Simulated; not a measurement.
## Run report: Ac, single-point calculation

- system: Ac (1 atom in the cell)
- method: DFT, PBE, plane waves, PAW, Ueff = 1 eV on Ac f, no spin polarisation

Figures and captions count atoms from 1; the log counts them from 0 in places.

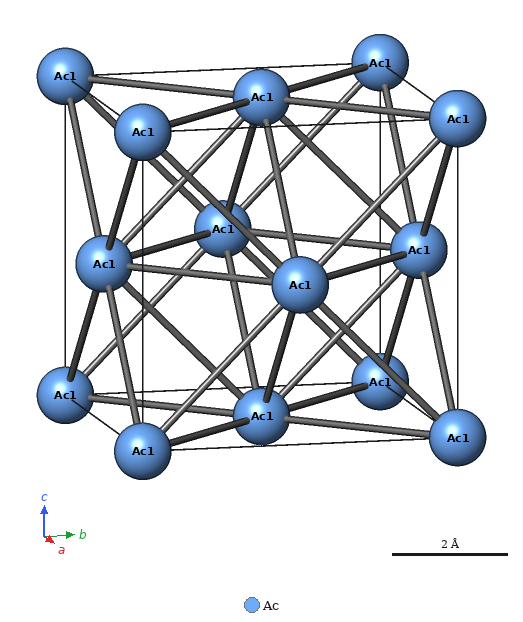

Figure 1. The structure (ball-and-stick view of the cell 4 times as large as that of the calculation, set on its symmetry axes, seen slightly off an axis; atoms are numbered from 1 in the order of the input).

Results in brief

| quantity | value |
| --- | --- |
| outcome | converged |
| space group (tolerance 0.01 Å) | Fm-3m (225) |
| electrons treated | 21 |
| free energy | −16034.4812 eV |
| Fermi energy | 12.511 eV |
| pressure | 0.61 GPa |
| largest force (length of the vector) | under 0.001 eV/Å |
| hardware | 8 threads of Intel Xeon (Granite Rapids), 64 GiB of memory available, shared host |
| wall time | 0.93 s (CPU time 5.6 s) |
| peak memory | 0.67 GiB |

Settings chosen away from the usual ones: hamiltonian.hubbard = {"sites": [{"species": "Ac", "l": "f", "u_eff": 1.0}], "double_counting": "fll"}, basis.ecutwfc = "40.4 Ry", scf.initial_density.chi_scale = 0.0. The program warns: the cutoff is below the recommended one. Spin–orbit coupling is left out, which matters for Ac.

Input file
```yaml
crystal:
  lattice:
    - [0.0, 2.8345137147, 2.8345137147]
    - [2.8345137147, 0.0, 2.8345137147]
    - [2.8345137147, 2.8345137147, 0.0]
  atoms:
    - { symbol: Ac, position: [0.0, 0.0, 0.0] }
basis:
  ecutwfc: "40.4 Ry"
  ecutrho_ratio: 5
kpoints:
  mp_grid: { grid: [14, 14, 14] }
hamiltonian:
  xc: pbe
  hubbard: { sites: [{ species: Ac, l: f, u_eff: 1.0 }], double_counting: fll }
scf:
  occupations: { method: gaussian, width: 0.05 }
  initial_density: { chi_scale: 0.0 }
output:
  forces: true
  stress: true
  write_density: true
  write_potential: true
  elf: true
  volumetric_format: npy
```

Run as:
```bash
dft run input.yaml --threads 8 --pin off --max-ram 12288MiB --backend cpu --events-out ev --progress --plain --runs-dir out
```

Log
```
Warning: basis.ecutwfc = 549.6700021689576 eV is below the records' recommended 590 eV, and the density's cutoff is lower with it unless basis.ecutrho_ratio is high enough to keep the records' density cutoff: compare with a run at a higher cutoff
Warning: basis.ecutrho_ratio = 5 (ecutrho = 2748.350010844788 eV) is below the records' recommended 2950 eV
Ac: projections on atomic orbitals take those of the free atom [Xe 4f14] 5d10 5f0 6s2 6p6 6d1 7s2, of charge +0.00 (hamiltonian.pseudopotentials.projection_atoms); the dataset's partial waves leave at most 8.6e-6 of an orbital's norm unspanned inside its sphere
Engine: dft, x86_64-unknown-linux-gnu
Pseudopotentials: kind: paw
Pseudopotential: Ac, paw, valence charge 21, recommended cutoff 590 eV (normal), Ac.paw
Functional definition: PBE
  parameter kappa = 0.804
  parameter beta = 0.06672455060314922
  exchange = pbe_x(kappa = kappa, mu = beta*pi^2/3)
  correlation = pbe_c(beta = beta)
Crystal: 1 atoms, lattice volume = 45.548 Å³
Basis set: ecut = 549.6700021689576 eV, 1363 PW (Γ), exchange–correlation on 72×72×72 points (8 copies of the dense FFT grid, shifted against one another)
Bands: 15, of which v1, the nominal top of the filled ones, is band 11 counted from 1 (10 counted from 0)
Symmetry: 48 space group operations
Space group: Fm-3m (ITA 225), of the structure as read, at distance tolerance 3.6e-5 Å
k-points: 104 of 2744
Non-local potential: Ac, projectors of the file, l = 0: 3, l = 1: 3, l = 2: 3, l = 3: 3
PAW form: soft (Blöchl's): semilocal exchange-correlation on the pseudo side does not see the compensation charge
PAW one-centre angular grid: Ac, 590 points (default); XC on 64 Gauss nodes
Initial density: superposition of atomic densities (chi_scale 0, normalization cell)
Initial wavefunctions: pseudopotential atomic-orbital guess
Functional: x = pbe(κ = 0.804, μ = 0.2195149727645171), c = pbe(β = 0.06672455060314922)
iter 1 solved again at ethr=2.34e-4 eV; its pass at ethr=3.10e-3 eV (dr2=4.91e-2 eV) is discarded
SCF iter   1: F=—  HF=-16034.496589 eV  |F-HF|=—  |Δ(HF+E_count)|=         —  Δρ=8.17e-3  dr2=4.90e-2  ethr=2.34e-4  ⟨swp⟩=1.3  Hψ=13083  notcnv=0
preconditioner: auto → Kerker (q_TF=auto, 2.398 Å⁻¹)  [metal: Δε(μ)=0.024 eV  Ē_g=13.154 eV  σ=0.050 eV  W_gap=0.26  n_scr=14 (ndim 8)  ℏωp=16.5 eV  f_vac=0.000  D(μ)=1.53/eV (n_scr^D=14)]
SCF iter   2: F=—  HF=-16034.487623 eV  |F-HF|=—  |Δ(HF+E_count)|=   8.97e-3  Δρ=5.27e-3  dr2=2.18e-2  ethr=2.33e-4  ⟨swp⟩=3.0  Hψ=2201  notcnv=0
SCF iter   3: F=—  HF=-16034.481202 eV  |F-HF|=—  |Δ(HF+E_count)|=   6.42e-3  Δρ=1.11e-3  dr2=5.20e-4  ethr=1.04e-4  ⟨swp⟩=3.1  Hψ=2988  notcnv=0
SCF iter   4: F=—  HF=-16034.481212 eV  |F-HF|=—  |Δ(HF+E_count)|=   1.06e-5  Δρ=2.36e-4  dr2=1.88e-5  ethr=2.48e-6  ⟨swp⟩=2.1  Hψ=2595  notcnv=0
SCF iter   5: F=—  HF=-16034.481219 eV  |F-HF|=—  |Δ(HF+E_count)|=   6.74e-6  Δρ=3.61e-5  dr2=5.90e-7  ethr=8.97e-8  ⟨swp⟩=2.0  Hψ=1996  notcnv=0
SCF iter   6: F=-16034.481219 eV  HF=-16034.481219 eV  |F-HF|=8.63e-9  |Δ(HF+E_count)|=   1.58e-7  Δρ=8.85e-6  dr2=6.08e-8  ethr=4.76e-10  ⟨swp⟩=12.0  Hψ=13121  notcnv=0
SCF 1 converged in 6 iterations: F = -16034.481219 eV  dr2 = 6.08e-8
  greatest PAW one-centre occupation: 0.994 electrons in one spin orbital (limit 2), on the Ac atom at site 0 (counted from 0), in its partial waves of l = 2
```

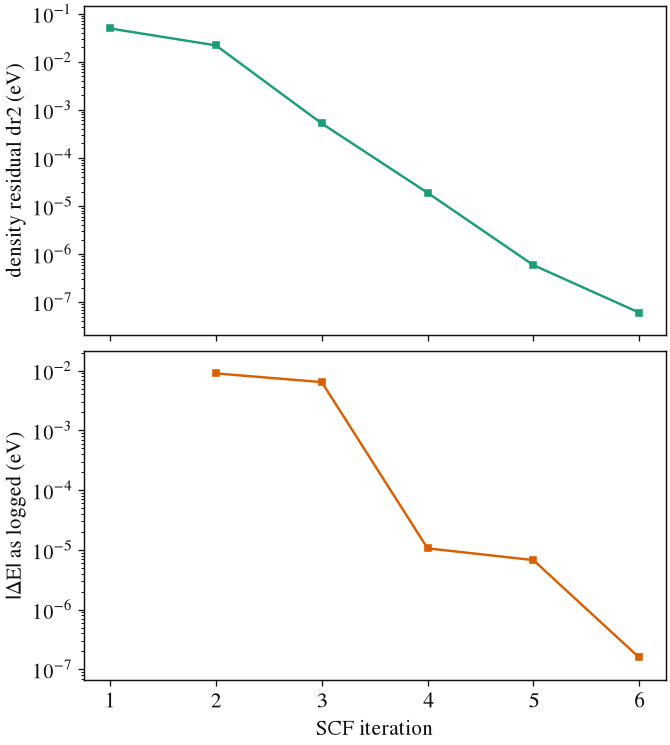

Figure 2. Convergence of the self-consistent field: density residual dr2 and size of the energy change against the SCF iteration. The residual falls at every step.

```
SCF converged after 6 iterations
Free energy (F): -16034.481219 eV
Harris-Foulkes:  -16034.481219 eV  (|F-HF|=8.63e-9)
Internal energy: -16034.479336 eV  (E = F + TS)
E sigma→0 (E₀):  -16034.480277 eV
Entropy (-TS):   -0.001883 eV (-1.883 meV/atom)
Fermi energy:    12.510637 eV
--- Per-component energies (eV) ---
  E_band       = -651.780974
  E_kinetic    = 394.842426
  E_local      = -3429.124373  (includes V_loc(G=0)·N_el)
  E_nonlocal   = 630.516497
  E_hartree    = 1205.082114
  E_xc         = -617.055263
  E_vxc        = -221.380015  (∫ρ·V_xc dr)
  E_hubbard    = 0.096816  (on-site DFT+U / exact-exchange correction)
  E_vhub       = 0.095435  (the Hubbard potential's part of the band-sum identity)
  E_paw        = -11650.938491  (= ΣΔE_a)
  E_vpaw       = -436.896813  (= ΣTr[D̂ρ^β])
  E_aug_tail   = 0.000960  (compensation charges beyond the density's cutoff)
  E_ewald      = -2567.900020
  E_smearing   = -0.001883  (= −TS)
  E_closure    = -0.000000  (closes the sum)
  Σ components = -16034.481219   (vs F -16034.481219, Δ=0.00e0)
--- Forces (eV/Å), atoms counted from 1 ---
  atom   1  Ac    -0.00000000     0.00000000     0.00000000
  max |Σ_I F_I| component: 2.30e-31 eV/Å
--- Stress (GPa, compression-positive) ---
        0.609419      -0.000000       0.000000
       -0.000000       0.609419       0.000000
        0.000000       0.000000       0.609419
  P = ⅓ Tr σ = 0.6094 GPa (6.094 kbar)
--- Band table (eV; the first three rows and the last of 104) ---
  k-point 0: bands = ["-62.3096", "-62.3096", "-62.3055", "-62.3055", "-62.3055", "-23.1008", "-2.2350", "-2.2350", "-2.2350", "8.2908", "14.0124", "14.0124", "14.0124", "15.6049", "16.5217"]
  k-point 1: bands = ["-62.3096", "-62.3096", "-62.3055", "-62.3055", "-62.3055", "-23.0965", "-2.3081", "-2.2434", "-2.2434", "8.4464", "13.7721", "14.0685", "14.0685", "15.8963", "16.2184"]
  k-point 2: bands = ["-62.3096", "-62.3096", "-62.3055", "-62.3055", "-62.3055", "-23.0845", "-2.5049", "-2.2667", "-2.2667", "8.8720", "13.3700", "14.1959", "14.1959", "15.8680", "15.8680"]
  k-point 103: bands = ["-62.3096", "-62.3095", "-62.3054", "-62.3053", "-62.3052", "-22.9742", "-3.1377", "-2.9793", "-2.7122", "11.6429", "12.5444", "13.4511", "14.3705", "17.1747", "17.2470"]
Occupation matrices written to [file]
```

File rho_z.tsv
```
# z_ang	rho[e/angstrom^3]
# format = dft-planar-average/11
# lattice	0.000000000	2.834513715	2.834513715
# lattice	2.834513715	0.000000000	2.834513715
# lattice	2.834513715	2.834513715	0.000000000
# sites	1
# site	89	0.000000000	0.000000000	0.000000000
0.000000	1.330114e0
0.111350	1.234813e0
0.222700	1.096832e0
0.334051	1.034094e0
0.445401	9.205997e-1
0.556751	7.143744e-1
0.668101	5.320760e-1
0.779452	4.176574e-1
0.890802	3.355528e-1
1.002152	2.688945e-1
1.113502	2.161736e-1
1.224852	1.754318e-1
1.336203	1.448567e-1
1.447553	1.224578e-1
1.558903	1.068164e-1
1.670253	9.612310e-2
1.781603	8.935054e-2
1.892954	8.565817e-2
2.004304	8.437711e-2
2.115654	8.565817e-2
2.227004	8.935054e-2
2.338355	9.612310e-2
2.449705	1.068164e-1
2.561055	1.224578e-1
2.672405	1.448567e-1
2.783755	1.754318e-1
2.895106	2.161736e-1
3.006456	2.688945e-1
3.117806	3.355528e-1
3.229156	4.176574e-1
3.340506	5.320760e-1
3.451857	7.143744e-1
3.563207	9.205997e-1
3.674557	1.034094e0
3.785907	1.096832e0
3.897258	1.234813e0
```

File v_z.tsv
```
# z_ang	v_es[eV]	v_tot[eV]
# format = dft-planar-average/11
# xc	pbe
# density_cutoff_ev	2748.350010844788
# datasets	Ac=:simpson_from_first_knot:soft
# lattice	0.000000000	2.834513715	2.834513715
# lattice	2.834513715	0.000000000	2.834513715
# lattice	2.834513715	2.834513715	0.000000000
# sites	1
# site	89	0.000000000	0.000000000	0.000000000
0.000000	-6.148660e0	-1.916666e1
0.111350	-6.388007e0	-1.931719e1
0.222700	-7.010455e0	-1.968193e1
0.334051	-7.627130e0	-1.989733e1
0.445401	-7.460432e0	-1.922563e1
0.556751	-5.710114e0	-1.691760e1
0.668101	-2.295050e0	-1.294604e1
0.779452	1.746703e0	-8.388914e0
0.890802	4.995199e0	-4.675836e0
1.002152	6.971856e0	-2.270228e0
1.113502	8.375280e0	-4.613547e-1
1.224852	9.684355e0	1.223740e0
1.336203	1.073461e1	2.608657e0
1.447553	1.154771e1	3.705305e0
1.558903	1.217837e1	4.559087e0
1.670253	1.264838e1	5.188853e0
1.781603	1.297392e1	5.615701e0
1.892954	1.316582e1	5.858980e0
2.004304	1.322885e1	5.936502e0
2.115654	1.316582e1	5.858980e0
2.227004	1.297392e1	5.615701e0
2.338355	1.264838e1	5.188853e0
2.449705	1.217837e1	4.559087e0
2.561055	1.154771e1	3.705305e0
2.672405	1.073461e1	2.608657e0
2.783755	9.684355e0	1.223740e0
2.895106	8.375280e0	-4.613547e-1
3.006456	6.971856e0	-2.270228e0
3.117806	4.995199e0	-4.675836e0
3.229156	1.746703e0	-8.388914e0
3.340506	-2.295050e0	-1.294604e1
3.451857	-5.710114e0	-1.691760e1
3.563207	-7.460432e0	-1.922563e1
3.674557	-7.627130e0	-1.989733e1
3.785907	-7.010455e0	-1.968193e1
3.897258	-6.388007e0	-1.931719e1
```

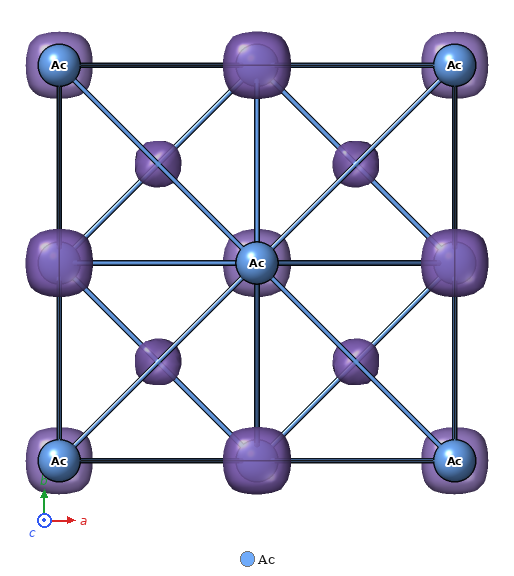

Figure 3. Isosurface of the electron localisation function at 0.5 (purple), seen along the c axis. Core shells and regions of very low density are left out. Sticks mark near contacts. The outline is the cell set on symmetry axes. Profiles from the grid: Ac–Ac (4.01 Å): the ELF is about 0.15 at the midpoint (no localised pair between them). The fields are those of the smooth PAW valence density.

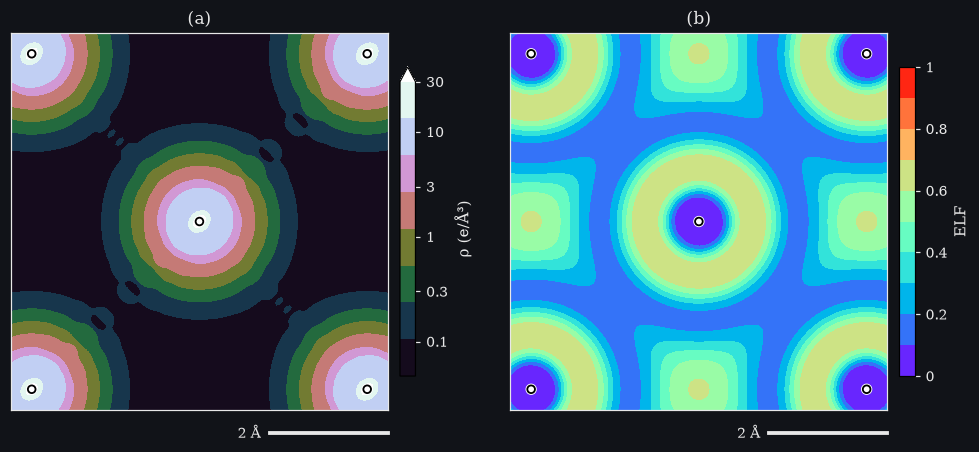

Figure 4. (a) valence electron density; (b) ELF on the (010) plane of the conventional cell. Circles mark the nuclei in the plane (Ac). Atoms in the plane: Ac. Ac–Ac (4.01 Å): ρ is about 0.05 e/Å³ halfway; the ELF is about 0.15 at the midpoint; no shared electron pair. Away from the nuclei the density in this plane falls to 0.05 e/Å³ at its lowest. The strong features right at Ac lie inside the PAW spheres (semicore, d or f shells) and say nothing about bonding.
